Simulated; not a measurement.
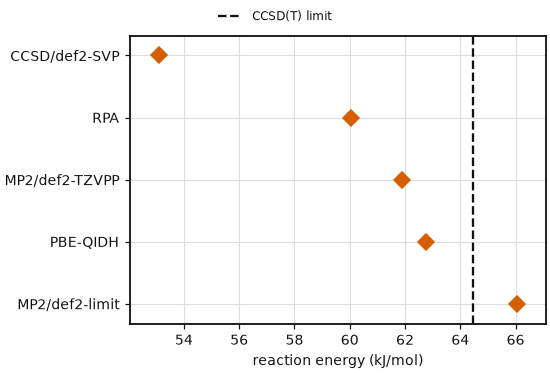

Electronic reaction energy of BNH₂ClF (NB(F)Cl) + CH₆F₂Si₂ (C[SiH](F)[SiH2]F) → BClF₂ (FB(F)Cl) + CH₈FNSi₂ (C[SiH](F)[SiH2]N) (SMILES in brackets) at several levels (functionals in def2-TZVPP unless a basis is named), isolated molecules at PBE0-D4 triple-zeta geometries, minima by their frequencies, no zero-point or thermal terms. The line is frozen-core CCSD(T) at the basis limit (MP2 extrapolated from triple and quadruple zeta, plus CCSD(T) less MP2 in a smaller set). RPA and PBE-QIDH hold a correlation term that converges slowly with the basis, so part of the distance to the limit is basis error. No dispersion term is added to PBE-QIDH. The distance of CCSD/def2-SVP and MP2/def2-TZVPP to the limit includes basis error. The limit lies 4.2 kJ/mol from CCSD(T)/def2-TZVPP, so the line itself is uncertain by a part of that.

Q: What range do the values span, the line included?

A: From 53.1 kJ/mol (CCSD/def2-SVP) to 66.0 kJ/mol (MP2/def2-limit).

Q: Which level comes closest to the line (CCSD(T) limit), and which misses most?

A: Closest MP2/def2-limit (66.0 kJ/mol), against 64.5 kJ/mol; farthest CCSD/def2-SVP (53.1 kJ/mol).

Note: one conformer of each flexible molecule.
